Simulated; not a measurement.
## Run report: C$_{2}$, single-point calculation

- system: C$_{2}$
- method: BLYP/def2-SVP, RKS

The geometry was optimised with wB97X-V/def2-SVP.

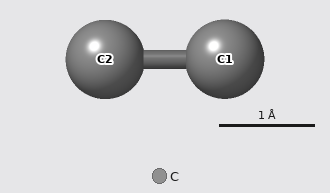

The structure (ball-and-stick view, seen on its broad side; atoms are numbered from 1 in the order of the input).

## Summary

```csv
quantity,value
outcome,converged
total energy,−75.817996 hartree
basis functions,28
SCF solution under orbital rotations,stable
hardware,"1 thread of Arm Neoverse V1, 24 GiB of memory available, shared host"
peak memory,0.094 GiB
```

## Input file
```yaml
crystal:
  periodic: [false, false, false]
  atoms:
    - symbol: C
      position_ang: [-0.333512, -2.384294, 0.710184]
    - symbol: C
      position_ang: [-0.162488, -1.191706, 0.349516]
basis:
  gaussian: {orbitals: def2-SVP}
hamiltonian: {xc: {name: BLYP}}
```

Command:
```bash
dft run job.yaml --threads 1 --pin off --max-ram 3480MiB --events-out events.jsonl --progress --plain --runs-dir runs
```

## The program's output
```
Functional definition: BLYP
  name "BLYP"
  parameter beta = 0.0042
  parameter a = 0.04918
  parameter b = 0.132
  parameter c = 0.2533
  parameter d = 0.349
  exchange = b88_x(beta = beta)
  correlation = lyp_c(a = a, b = b, c = c, d = d)
316 factors; their error is unknown
mean field evaluation 1: about -2060.9243 eV, gradient 2.7e1 eV
mean field evaluation 2: about -2059.0172 eV, gradient 2.9e1 eV
mean field evaluation 4: about -2060.8533 eV, gradient 1.3e1 eV
mean field evaluation 8: about -2060.8196 eV, gradient 1.3e1 eV
mean field evaluation 16: about -2060.8124 eV, gradient 1.3e1 eV
mean field -2063.11260746 eV, -75.8179898963 hartree, gradient 9.6e-6 eV, S^2 0.000000; 1 other end points of the search recorded, 0 dependent functions left out
reference -2063.11277441 eV, -75.8179960315 hartree; 6, 6 occupied and 22, 22 virtual orbitals, 316 factors
Total energy: -2063.11277441 eV, -75.8179960315 hartree
```

Cost: the run behind this (2 atoms in its input) needed 0.24 s (wall time) on one thread of Arm Neoverse V1. The machine was shared, and the program was a development build.
